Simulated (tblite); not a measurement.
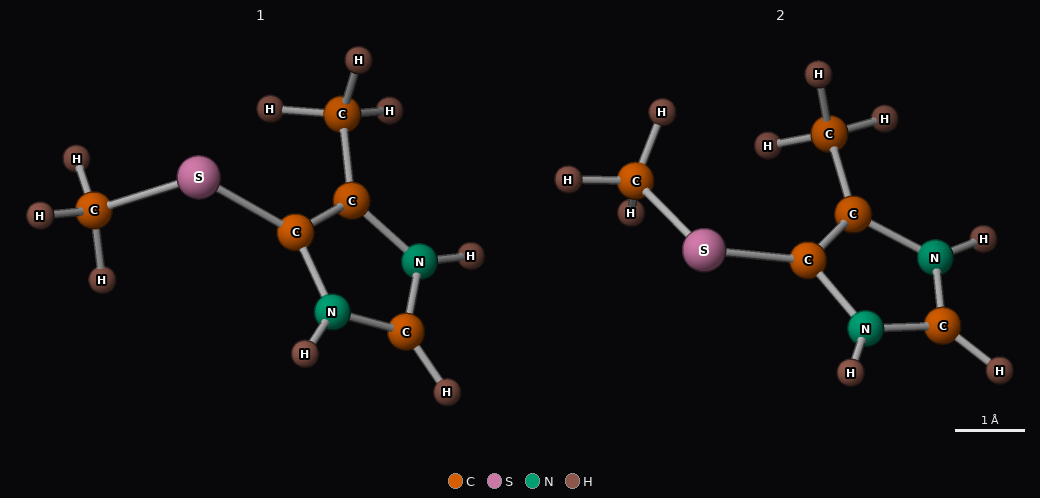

Two geometries of C5H9N2S (charge +1), drawn at one scale. One is the start of a relaxation, the other its converged end. The picture is a ball-and-stick view, seen from a free direction.

All numbers below come from tblite, GFN2-xTB geometry optimisation, gas phase. 

Which of the two is the end point?

Answer. Structure 2 is the relaxed one. The atom that moves furthest after the best rigid fit is an H atom (1.34 Å). Largest moves by element: H 1.34 Å, S 1.10 Å, C 0.56 Å, N 0.32 Å. Near-neighbour distances that change, for instance: C–S 1.781 → 1.742 Å, C–N 1.340 → 1.376 Å, H–N 1.047 → 1.012 Å, C–H 1.114 → 1.083 Å. Among the angles between lasting bonds that change: S–C–N 127.5° → 117.4°, S–C–C 127.7° → 136.4°, C–S–C 111.4° → 104.2°. Groups turn about C–S by about 70°, C–S by about 30°. After 163 geometry steps the energy has fallen by 56.8 kJ/mol. Cost: 1.1 s on 1 thread of INTEL(R) XEON(R) PLATINUM 8581C CPU @ 2.10GHz (shared host).

Hardware used: one thread of Intel Xeon Platinum 8581C. The machine was shared with other jobs.
